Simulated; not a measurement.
System: fluorite-type SrBr$_{2}$, space group Fm-3m (No. 225), 3 atoms in the primitive cell, relaxed with r2SCAN; cubic a = 7.405 Å. Starting point: PBE, built-in PAW set, no spin polarisation, no spin-orbit coupling, 4×4×4 k mesh, 420 eV cutoff, fixed occupations. Many-body step: G0W0 with empty bands 303, screening cutoff 120 eV and frequency treatment contour deformation.

In PBE the smallest gap over these k points is 4.19 eV, with direct gaps of 4.51 eV at X, 4.61 eV at Γ and 5.49 eV at W.

Question: What does G0W0 give?

Answer: Over the k points computed, the smallest gap goes from 4.19 eV in PBE to 6.12 eV in G0W0, a change of +1.93 eV (+46 %). Counted from the valence top, the lowest empty level moves by +2.09 eV at X, +1.93 eV at Γ and +2.21 eV at W; over all 7 points computed the shifts run from +1.93 to +2.48 eV, so a single scissor shift doesn't describe them (a spread of 0.55 eV). The top filled level also moves against the valence top, by −0.13 eV at L. Z lies between 0.79 and 0.84 for the top filled and first empty levels.

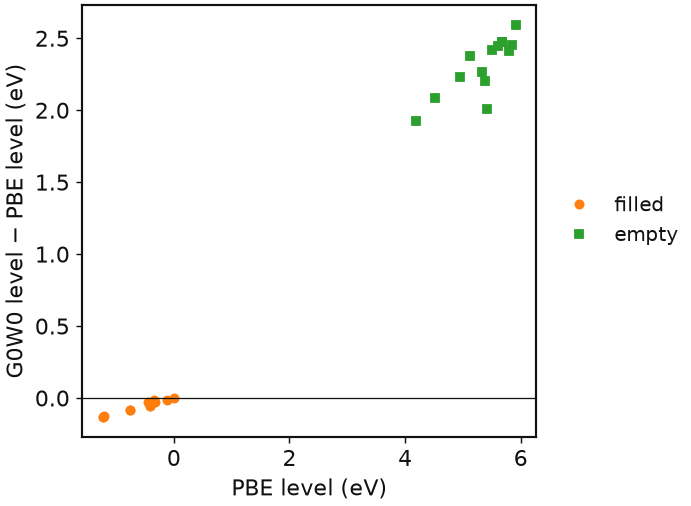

Change of each level from PBE to G0W0 against its PBE energy, both sets counted from their own valence top.

```csv
k point,PBE direct gap (eV),G0W0 direct gap (eV)
X,4.51,6.60
Γ,4.61,6.59
W,5.49,7.71
```

Spin-orbit coupling is left out, which matters for Br. The cell was built from a prototype; whether it is the stable form of this composition wasn't checked. Bands, cutoffs and mesh are finite, so these values aren't at the basis limit.

Timing: the run behind this (3 atoms in its input) took 38 s of wall time on 2 threads (processor not recorded). The program was a development build.
